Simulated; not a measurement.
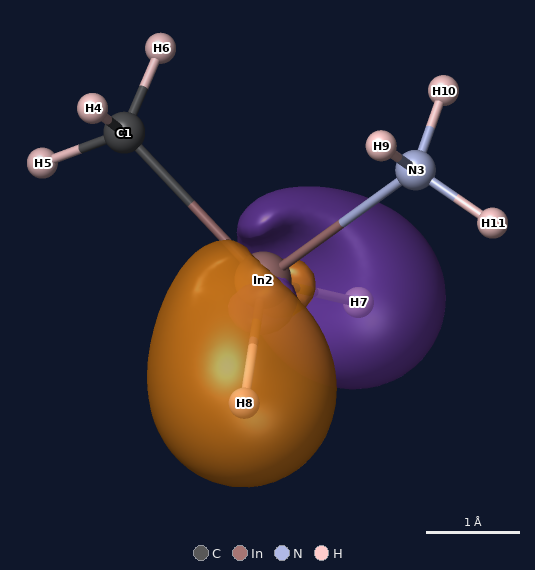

CH8InN (SMILES [CH3][InH2-][NH3+]). The HOMO−1 at ±0.15 Å⁻³ᐟ² (orange and purple are the two phases), seen at a tilt.

Geometry: PBE0-D4/def2-SVP; core potentials replace the inner electrons of In.

Method: isolated molecule in a Gaussian basis; Kohn-Sham density functional theory, functional PBE0.

```xyz
11

C    -1.5239   -0.4763   -0.9316
In   -1.6677    0.3595   -2.9411
N    -2.9589    2.3062   -2.3510
H    -1.0065    0.2116   -0.2450
H    -0.9496   -1.4157   -0.9537
H    -2.5184   -0.7062   -0.5185
H    -2.8430   -0.3049   -4.0524
H    -0.3039    1.2398   -3.5916
H    -2.4637    2.8935   -1.6810
H    -3.8517    2.0484   -1.9318
H    -3.1597    2.8787   -3.1702
```

### Where does this orbital lie, and at what energy?

By Hirshfeld shares it lies mainly on In2 (about 35 %), H7 (about 30 %) and H8 (about 30 %). Its energy is −7.12 eV.

Run time: the run behind this (11 atoms in its input) took 6 s of wall time on 2 threads of Arm Neoverse V1. The host was shared with other jobs. The program was a development build.
